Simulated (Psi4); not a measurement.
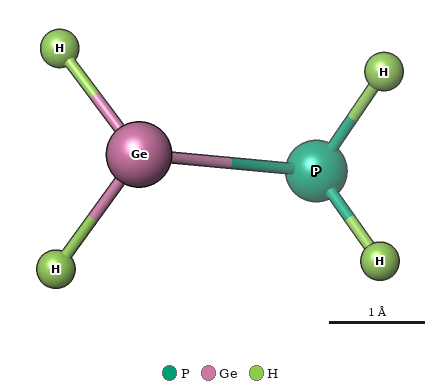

Figure 1. The structure as given in the input (ball-and-stick view, seen at a tilt). Sticks mark near contacts. Bond lengths as drawn: Ge–H 1.56 to 1.57 Å, Ge–P 2.31 Å and H–P 1.39 Å.

# Run report: GePH4, molecular dynamics (part 1 of 2)

- system: GePH4, multiplicity 2, SMILES [PH2][GeH2]
- method: M06-2X/def2-TZVP, UKS (Psi4 1.11)

The geometry comes from this level: GFN2-xTB.

**Input file (run.py)**
```python
import numpy as np
from ase.calculators.psi4 import Psi4
from ase.io import read
from ase import units
from ase.md.velocitydistribution import MaxwellBoltzmannDistribution, Stationary
from ase.md.verlet import VelocityVerlet

mol = read('geh4p.xyz')
calc = Psi4(atoms=mol, method='m06-2x', basis='def2-TZVP', memory='1600MB', num_threads=1, charge=0, multiplicity=2, label='calc', reference='uks')
mol.calc = calc

MaxwellBoltzmannDistribution(mol, temperature_K=1000.0, rng=np.random.default_rng(630))
Stationary(mol)
dyn = VelocityVerlet(mol, 0.5 * units.fs)
def show():
    ep, ek = mol.get_potential_energy(), mol.get_kinetic_energy()
    print(f'step {dyn.nsteps:3d}  Epot {ep:14.6f}  Ekin {ek:9.6f}  Etot {ep + ek:14.6f} eV  T {mol.get_temperature():7.1f} K')
dyn.attach(show)
dyn.run(25)
```

**File geh4p.xyz**
```
6
GeH4P
P     -0.725480    -0.973200    -0.034920
Ge     0.676560     0.865490     0.027180
H     -0.086900    -1.703320     0.958300
H     -0.060650    -1.652070    -1.046640
H      0.107790     1.766620    -1.119240
H      0.088690     1.696480     1.215320
```

Launched with:
```bash
python run.py
```

**Output**
```
gradient() will perform analytic gradient computation.

   => Loading Basis Set <=

    Name: DEF2-TZVP
    Role: ORBITAL
    Keyword: BASIS

         ---------------------------------------------------------
                                   SCF
                              UKS Reference
                        1 Threads,   1525 MiB Core
         ---------------------------------------------------------

  ==> Geometry <==

    Molecular point group: c1
    Full point group: C1

    Geometry (in Angstrom), charge = 0, multiplicity = 2:

       Center              X                  Y                   Z               Mass
    ------------   -----------------  -----------------  -----------------  -----------------
         P           -0.953253491490    -1.315613606510    -0.181337316360    30.973761998420
         GE           0.406122447496     0.563994546677     0.072927600269    73.921177761000
         H           -0.438469476585    -1.659960076217     1.081637877059     1.007825032230
         H           -0.142167179446    -2.222670678983    -0.936474071697     1.007825032230
         H            0.682054275002     1.813974112965    -1.019329131410     1.007825032230
         H           -0.592775591495     1.134329372005     1.098216890519     1.007825032230

  Running in c1 symmetry.

  Rotational constants: A =      2.15256  B =      0.12803  C =      0.12607 [cm^-1]
  Rotational constants: A =  64532.14405  B =   3838.35899  C =   3779.55388 [MHz]
  Nuclear repulsion =  159.327440630865823

  Charge       = 0
  Multiplicity = 2
  Electrons    = 51
  Nalpha       = 26
  Nbeta        = 25

  ==> Algorithm <==

  SCF Algorithm Type is DF.
  DIIS enabled.
  MOM disabled.
  Fractional occupation disabled.
  Guess Type is SAD.
  Energy threshold   = 1.00e-08
  Density threshold  = 1.00e-08
  Integral threshold = 1.00e-12

  ==> Primary Basis <==

  Basis Set: DEF2-TZVP
    Blend: DEF2-TZVP
    Number of shells: 45
    Number of basis functions: 109
    Number of Cartesian functions: 121
    Spherical Harmonics?: true
    Max angular momentum: 3

  ==> DFT Potential <==

   => LibXC <=

    Version 7.1.2

   => Composite Functional: M06-2X <=

    Deriv               =              1
    GGA                 =           TRUE
    Meta                =           TRUE

    Exchange Hybrid     =           TRUE
    MP2 Hybrid          =          FALSE

   => Exchange Functionals <=

    1.0000   XC_HYB_MGGA_X_M06_2X

   => Exact (HF) Exchange <=

    0.5400               HF

   => Correlation Functionals <=

    1.0000   XC_MGGA_C_M06_2X

   => LibXC Density Thresholds  <==

    XC_MGGA_C_M06_2X:  1.00E-12
    XC_HYB_MGGA_X_M06_2X:  1.00E-15

   => Molecular Quadrature <=

    Radial Scheme          =       TREUTLER
    Pruning Scheme         =           NONE
    Nuclear Scheme         =       TREUTLER

    Blocking Scheme        =         OCTREE
    BS radius alpha        =              1
    Pruning alpha          =              1
    Radial Points          =             75
    Spherical Points       =            302
    Total Points           =         129987
    Total Blocks           =           1041
    Max Points             =            256
    Max Functions          =            107
    Weights Tolerance      =       1.00E-15

   => Loading Basis Set <=

    Name: (DEF2-TZVP AUX)
    Role: JKFIT
    Keyword: DF_BASIS_SCF

  ==> Integral Setup <==

  DFHelper Memory: AOs need 0.045 GiB; user supplied 0.310 GiB.
  SCF_SUBTYPE=INCORE selected. In-core MEM_DF algorithm will be used.
  Using in-core AOs.

  ==> MemDFJK: Density-Fitted J/K Matrices <==

    J tasked:                   Yes
    K tasked:                   Yes
    wK tasked:                   No
    Memory [MiB]:               317
    Algorithm:                 Core
    Schwarz Cutoff:           1E-12
    Mask sparsity (%):       1.7339
    Fitting Condition:        1E-10

   => Auxiliary Basis Set <=

  Basis Set: (DEF2-TZVP AUX)
    Blend: DEF2-UNIVERSAL-JKFIT
    Number of shells: 122
    Number of basis functions: 466
    Number of Cartesian functions: 606
    Spherical Harmonics?: true
    Max angular momentum: 5

  Cached 100.0% of DFT collocation blocks in 0.808 [GiB].

  Minimum eigenvalue in the overlap matrix is 3.4375909851E-03.
  Reciprocal condition number of the overlap matrix is 6.7908509189E-04.
    Using symmetric orthogonalization.

  ==> Pre-Iterations <==

  SCF Guess: Superposition of Atomic Densities via on-the-fly atomic UHF (no occupation information).

   -------------------------
    Irrep   Nso     Nmo
   -------------------------
     A        109     109
   -------------------------
    Total     109     109
   -------------------------

  ==> Iterations <==

                           Total Energy        Delta E     RMS |[F,P]|

   @DF-UKS iter SAD: -2416.87262220214461   -2.41687e+03   0.00000e+00
   @DF-UKS iter   1: -2418.90140323863807   -2.02878e+00   2.83081e-02 DIIS/ADIIS
   @DF-UKS iter   2: -2415.65712045677037    3.24428e+00   5.20036e-02 DIIS/ADIIS
   @DF-UKS iter   3: -2420.64206796583403   -4.98495e+00   4.39249e-03 DIIS/ADIIS
   @DF-UKS iter   4: -2420.68144149509681   -3.93735e-02   8.40151e-04 DIIS/ADIIS
   @DF-UKS iter   5: -2420.68770512583387   -6.26363e-03   1.99720e-04 DIIS/ADIIS
   @DF-UKS iter   6: -2420.68848452385873   -7.79398e-04   6.42294e-05 DIIS
   @DF-UKS iter   7: -2420.68861860397374   -1.34080e-04   2.76441e-05 DIIS
   @DF-UKS iter   8: -2420.68864860635631   -3.00024e-05   9.61920e-06 DIIS
   @DF-UKS iter   9: -2420.68865203738596   -3.43103e-06   3.99891e-06 DIIS
   @DF-UKS iter  10: -2420.68865262316922   -5.85783e-07   1.63268e-06 DIIS
   @DF-UKS iter  11: -2420.68865272004496   -9.68757e-08   4.63378e-07 DIIS
   @DF-UKS iter  12: -2420.68865272767152   -7.62657e-09   1.53656e-07 DIIS
   @DF-UKS iter  13: -2420.68865272829453   -6.23004e-10   6.34483e-08 DIIS
   @DF-UKS iter  14: -2420.68865272837911   -8.45830e-11   1.81321e-08 DIIS
   @DF-UKS iter  15: -2420.68865272838593   -6.82121e-12   7.20894e-09 DIIS
  Energy and wave function converged.

  ==> Post-Iterations <==

   Electrons on quadrature grid:
      Nalpha   =   26.0000023723 ; deviation = 2.372e-06
      Nbeta    =   25.0000021777 ; deviation = 2.178e-06
      Ntotal   =   51.0000045500 ; deviation = 4.550e-06

   @Spin Contamination Metric:   4.021084687E-03
   @S^2 Expected:                7.500000000E-01
   @S^2 Observed:                7.540210847E-01
   @S   Expected:                5.000000000E-01
   @S   Observed:                5.000000000E-01

    Orbital Energies [Eh]
    ---------------------

    Alpha Occupied:

       1A   -401.025362     2A    -78.035655     3A    -50.538711
       4A    -45.062468     5A    -45.060216     6A    -45.059978
       7A     -6.853564     8A     -6.503788     9A     -4.968825
      10A     -4.967881    11A     -4.966624    12A     -4.669785
      13A     -4.664560    14A     -4.663814    15A     -1.404869
      16A     -1.403794    17A     -1.402871    18A     -1.401169
      19A     -1.399114    20A     -0.732117    21A     -0.584119
      22A     -0.462958    23A     -0.392876    24A     -0.367660
      25A     -0.347558    26A     -0.253904

    Alpha Virtual:

      27A      0.011690    28A      0.050140    29A      0.053695
      30A      0.078612    31A      0.086888    32A      0.173641
      33A      0.188492    34A      0.196627    35A      0.211895
      36A      0.215066    37A      0.237471    38A      0.261126
      39A      0.290247    40A      0.330824    41A      0.335295
      42A      0.376779    43A      0.400687    44A      0.408198
      45A      0.442052    46A      0.450049    47A      0.463833
      48A      0.511723    49A      0.522008    50A      0.566516
      51A      0.583072    52A      0.679737    53A      0.731067
      54A      0.874870    55A      0.893230    56A      0.920881
      57A      0.956542    58A      0.969198    59A      1.000808
      60A      1.013001    61A      1.084518    62A      1.093900
      63A      1.125660    64A      1.187217    65A      1.196795
      66A      1.237946    67A      1.263995    68A      1.282785
      69A      1.309970    70A      1.355073    71A      1.379659
      72A      1.404705    73A      1.435874    74A      1.463194
      75A      1.519100    76A      1.582897    77A      1.611701
      78A      1.669162    79A      1.695060    80A      1.746429
      81A      1.819539    82A      1.862095    83A      1.890849
      84A      1.902587    85A      1.969077    86A      2.048004
      87A      2.063834    88A      2.137081    89A      2.192868
      90A      2.317707    91A      2.459129    92A      2.487156
      93A      2.548567    94A      2.568555    95A      2.674211
      96A      2.708588    97A      2.740952    98A      2.768091
      99A      2.804676   100A      2.856711   101A      2.956420
     102A      3.932458   103A      4.318231   104A      4.482581
     105A      5.416048   106A      7.374181   107A      7.401553
     108A      7.549962   109A     14.113553

    Beta Occupied:

       1A   -401.023584     2A    -78.034471     3A    -50.537451
       4A    -45.059961     5A    -45.059501     6A    -45.059065
       7A     -6.853217     8A     -6.500748     9A     -4.967546
      10A     -4.966963    11A     -4.964652    12A     -4.664782
      13A     -4.663352    14A     -4.662308    15A     -1.402689
      16A     -1.401964    17A     -1.400892    18A     -1.400594
      19A     -1.398476    20A     -0.725245    21A     -0.558223
      22A     -0.459289    23A     -0.383080    24A     -0.361771
      25A     -0.322672

    Beta Virtual:

      26A     -0.087411    27A      0.015673    28A      0.049327
      29A      0.053493    30A      0.083541    31A      0.093574
      32A      0.153861    33A      0.181953    34A      0.191337
      35A      0.202912    36A      0.212771    37A      0.231336
      38A      0.254783    39A      0.286494    40A      0.309204
      41A      0.337133    42A      0.372771    43A      0.396059
      44A      0.407656    45A      0.441330    46A      0.442407
      47A      0.463248    48A      0.505425    49A      0.518489
      50A      0.561618    51A      0.582949    52A      0.680441
      53A      0.728532    54A      0.876453    55A      0.894648
      56A      0.912642    57A      0.966074    58A      0.975515
      59A      1.010272    60A      1.019376    61A      1.097981
      62A      1.099000    63A      1.136110    64A      1.195560
      65A      1.201370    66A      1.242396    67A      1.265479
      68A      1.287885    69A      1.313044    70A      1.357237
      71A      1.384160    72A      1.410354    73A      1.441617
      74A      1.468314    75A      1.528483    76A      1.589944
      77A      1.616204    78A      1.672045    79A      1.701031
      80A      1.757141    81A      1.824320    82A      1.865673
      83A      1.892705    84A      1.904903    85A      1.978390
      86A      2.050243    87A      2.065462    88A      2.144096
      89A      2.213476    90A      2.333903    91A      2.461796
      92A      2.498586    93A      2.552023    94A      2.568923
      95A      2.673440    96A      2.709066    97A      2.733564
      98A      2.768396    99A      2.806230   100A      2.850297
     101A      2.954698   102A      3.950324   103A      4.326729
     104A      4.490319   105A      5.428213   106A      7.377310
     107A      7.404077   108A      7.558868   109A     14.114645

    Final Occupation by Irrep:
              A
    DOCC [    25 ]
    SOCC [     1 ]
    NA   [    26 ]
    NB   [    25 ]

  @DF-UKS Final Energy: -2420.68865272838593

   => Energetics <=

    Nuclear Repulsion Energy =            159.3274406308658229
    One-Electron Energy =               -3687.2021510314107218
    Two-Electron Energy =                1156.1594894311899679
    DFT Exchange-Correlation Energy =     -48.9734317590308663
    Empirical Dispersion Energy =           0.0000000000000000
    VV10 Nonlocal Energy =                  0.0000000000000000
    Total Energy =                      -2420.6886527283859323

  UHF NO Occupations:
  HONO-2 :   24  A 1.9997023
  HONO-1 :   25  A 1.9986410
  HONO-0 :   26  A 1.0000000
  LUNO+0 :   27  A 0.0013590
  LUNO+1 :   28  A 0.0002977
  LUNO+2 :   29  A 0.0002342
  LUNO+3 :   30  A 0.0000852

Computation Completed

Properties will be evaluated at   0.000000,   0.000000,   0.000000 [a0]

Properties computed using the SCF density matrix

 Multipole Moments:

 ------------------------------------------------------------------------------------
     Multipole            Electronic (a.u.)      Nuclear  (a.u.)        Total (a.u.)
 ------------------------------------------------------------------------------------

 L = 1.  Multiply by 2.5417464519 to convert [e a0] to [Debye]
 Dipole X            :          3.6602709           -3.3906260            0.2696448
 Dipole Y            :          4.7376033           -4.9524164           -0.2148131
 Dipole Z            :          0.3105001           -0.3067497            0.0037503
 Magnitude           :                                                    0.3447710

 ------------------------------------------------------------------------------------

	total time  =         13 seconds =       0.22 minutes
```

Time and hardware: the Psi4 run behind this (6 atoms in its input) took 6.4 min on one thread of Intel Xeon 6975P-C (Granite Rapids). The host was shared with other jobs.
